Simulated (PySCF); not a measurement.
**C$_{5}$H$_{6}$O$_{2}$: excited-state calculation**

System: C$_{5}$H$_{6}$O$_{2}$, SMILES O=C[C@@H]1C=COC1.
Method: TDDFT PBE0/def2-SVPD, vertical, gas phase, core orbitals frozen in the response (PySCF 2.14.0).

The geometry comes from this level: GFN2-xTB, normal-mode sample at 1000 K. It belongs to a series of runs on one base structure; here: normal-mode sample 5 at 1000 K.

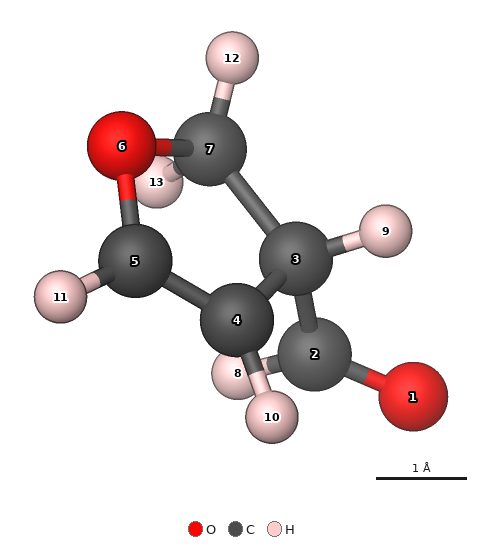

Fig. 1: The input geometry (ball-and-stick view, seen at a tilt; atoms are numbered from 1 in the order of the input).

**Input file**
```
{"job": {"kind": "uv", "xc": "PBE0", "basis": "def2-SVPD", "nstates": 5, "ntriplets": 2}, "charge": 0, "multiplicity": 1}
O     -2.652069     0.670737     0.666066
C     -1.673157     0.415459    -0.041521
C     -0.432736    -0.087499     0.461554
C      0.419956     1.045223     0.252228
C      1.453976     0.596849    -0.466297
O      1.714938    -0.762153    -0.536243
C      0.276529    -1.339975    -0.286464
H     -1.818696     0.305392    -1.148955
H     -0.638657    -0.268856     1.510912
H     -0.120765     2.068794     0.418440
H      2.234765     1.304010    -0.944578
H      0.601548    -2.228996     0.178706
H     -0.235660    -1.424805    -1.306053
```

The first line tells a small driver script what to run in PySCF; the rest is the geometry in Å.

Run as:
```bash
OMP_NUM_THREADS=1 python <driver script> task.json out
```

**Output**
```
coarse grid: 11328 points
cycle   1  E = -343.6397289993  dE =  1.076e+00  |g| = 8.576e-01  |ddm| = 5.398e+00
cycle   2  E = -343.0609231559  dE =  5.788e-01  |g| = 1.894e+00  |ddm| = 4.006e+00
cycle   3  E = -343.7866710628  dE = -7.257e-01  |g| = 1.865e-01  |ddm| = 3.067e+00
cycle   4  E = -343.7924532646  dE = -5.782e-03  |g| = 1.092e-01  |ddm| = 4.269e-01
cycle   5  E = -343.7949884691  dE = -2.535e-03  |g| = 2.060e-02  |ddm| = 1.766e-01
cycle   6  E = -343.7950795390  dE = -9.107e-05  |g| = 7.331e-03  |ddm| = 5.251e-02
cycle   7  E = -343.7950910602  dE = -1.152e-05  |g| = 1.505e-03  |ddm| = 1.453e-02
cycle   8  E = -343.7950915218  dE = -4.617e-07  |g| = 6.275e-04  |ddm| = 4.479e-03
final grid: 110688 points
cycle   9  E = -343.8568464499  dE = -3.530e-06  |g| = 1.425e-02  |ddm| = 1.200e-01
cycle  10  E = -343.8567108898  dE =  1.356e-04  |g| = 2.980e-02  |ddm| = 5.525e-02
cycle  11  E = -343.8568857316  dE = -1.748e-04  |g| = 2.192e-03  |ddm| = 3.824e-02
cycle  12  E = -343.8568868083  dE = -1.077e-06  |g| = 3.505e-04  |ddm| = 3.278e-03
cycle  13  E = -343.8568868314  dE = -2.309e-08  |g| = 1.324e-04  |ddm| = 7.878e-04
cycle  14  E = -343.8568868349  dE = -3.550e-09  |g| = 4.482e-05  |ddm| = 3.520e-04
cycle  15  E = -343.8568868353  dE = -3.365e-10  |g| = 2.413e-05  |ddm| = 1.151e-04
```

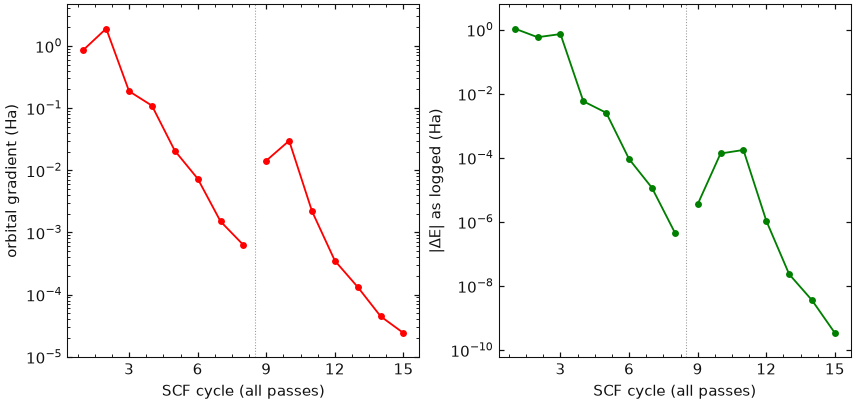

Fig. 2: Convergence of the self-consistent field: orbital gradient and size of the energy change against the SCF cycle. The dotted line marks the change from a coarse to the final integration grid. The first 8 cycles use a coarse grid, the final grid takes over at cycle 9, and the field converges after 15 cycles in all.

```
converged SCF energy = -343.8568868353

Static polarisability (au): isotropic 66.851, principal 52.450 61.591 86.511

Singlet excitations
state   eV       nm        f      main configurations
  1   3.9081    317.2   0.01076   H-1->L 0.64, H->L 0.32
  2   4.4456    278.9   0.05801   H->L 0.65, H-1->L 0.32
  3   6.0509    204.9   0.00106   H->L+2 0.66, H->L+1 0.19, H->L+3 0.11
  4   6.3484    195.3   0.07587   H->L+1 0.59, H->L+2 0.28
  5   6.6215    187.2   0.04010   H->L+3 0.68, H->L+1 0.13

Triplet excitations (Tamm-Dancoff, eV): 3.2039 3.5444
```

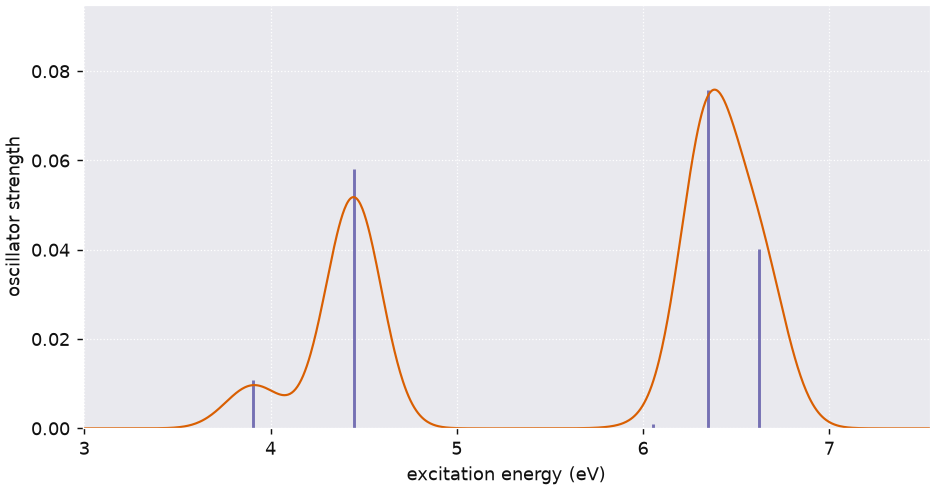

Fig. 3: Computed excitations as sticks (degenerate states added up, dark ones marked on the axis), with a Gaussian envelope of 0.35 eV full width at half maximum, scaled to the tallest. Of the 5 states the lowest lies at 3.91 eV (f = 0.011); the strongest line is at 6.35 eV, or 195 nm (f = 0.076).

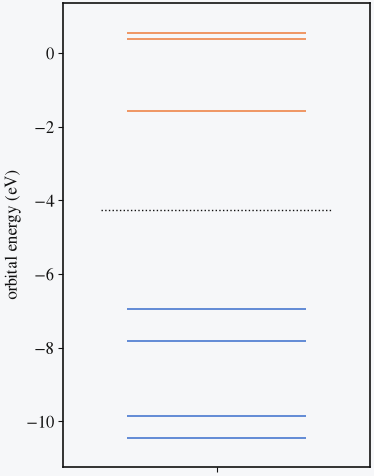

Fig. 4: Orbital energies near the frontier; the dotted line parts filled from empty levels, and levels within 0.02 eV of each other stand side by side. Highest filled −6.95 eV, lowest empty −1.57 eV, 5.38 eV apart.

**Results in brief**

- outcome: converged
- total energy: −343.856887 hartree
- HOMO: −6.95 eV
- LUMO: −1.57 eV
- dipole moment: 1.93 D
- mean polarisability: 66.85 a.u.
- lowest singlet excitation: 3.91 eV
- hardware: 1 CPU thread, shared host
- wall time: 20 s
- peak memory: 0.78 GiB

Hardware: one thread of Arm Neoverse V2. The machine was shared with other jobs.
